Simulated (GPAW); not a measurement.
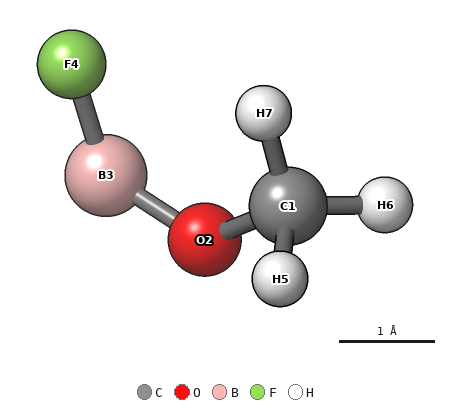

**Figure 1.** The structure as given in the input (ball-and-stick view, seen at an oblique angle; atoms are numbered from 1 in the order of the input). Bond lengths as drawn: B–F 1.35 Å, B–O 1.31 Å, C–H 1.09 Å and C–O 1.43 Å.

# CH3BFO: calculation of the molecule and its ions

System: CH3BFO, multiplicity 2, SMILES CO[B]F.
Method: RPBE/dzp, UKS, scalar-relativistic datasets (GPAW 26.7.0).

The geometry comes from this level: GFN2-xTB.

**Input file (calc.py)**
```python
from ase.io.zmatrix import parse_zmatrix
from gpaw import GPAW

zmat = """
C
O 1 r2
B 2 r3 1 a3
F 3 r4 2 a4 1 d4
H 1 r5 2 a5 3 d5
H 1 r6 5 a6 2 d6
H 1 r7 5 a7 6 d7
"""
values = dict(r2=1.431801, r3=1.311852, a3=127.22429, r4=1.35111, a4=121.27302, d4=0.00441, r5=1.089774, a5=107.93845, d5=116.89845, r6=1.089779, a6=109.80677, d6=-117.17955, r7=1.090151, a7=110.15667, d7=-121.63775)
atoms = parse_zmatrix(zmat, defs=values)
atoms.center(vacuum=4.5)

energies = {}
for name, charge, unpaired in [("neutral", 0, 1), ("oxidised", 1, 0)]:
    atoms.set_initial_magnetic_moments([unpaired / len(atoms)] * len(atoms))
    calculator = GPAW(mode="lcao",
                      basis="dzp",
                      h=0.22,
                      xc="RPBE",
                      charge=charge,
                      occupations={"name": "fermi-dirac", "width": 0.01, "fixmagmom": unpaired > 0},
                      maxiter=100,
                      symmetry="off",
                      txt=f'{name}.txt')
    atoms.calc = calculator
    energies[name] = atoms.get_potential_energy()
    print(f'{name:10} {energies[name]:12.5f} eV')

ip = energies["oxidised"] - energies["neutral"]
print(f"Vertical IP: {ip:.3f} eV")
```

Run as:
```bash
python calc.py > calc.log
```

**Log**
```
neutral       -33.57562 eV
oxidised      -24.70801 eV
Vertical IP: 8.868 eV
```

**Summary**

```json
{"quantity": "outcome", "value": "converged"}
{"quantity": "ionisation energy", "value": "8.87 eV"}
{"quantity": "hardware", "value": "1 thread of AMD EPYC (Zen 3), 12 GiB of memory available, shared host"}
{"quantity": "wall time", "value": "26 s"}
{"quantity": "peak memory", "value": "0.57 GiB"}
```

**Notes**

On so coarse a grid the energy depends on the position of the molecule, which gives spurious forces.
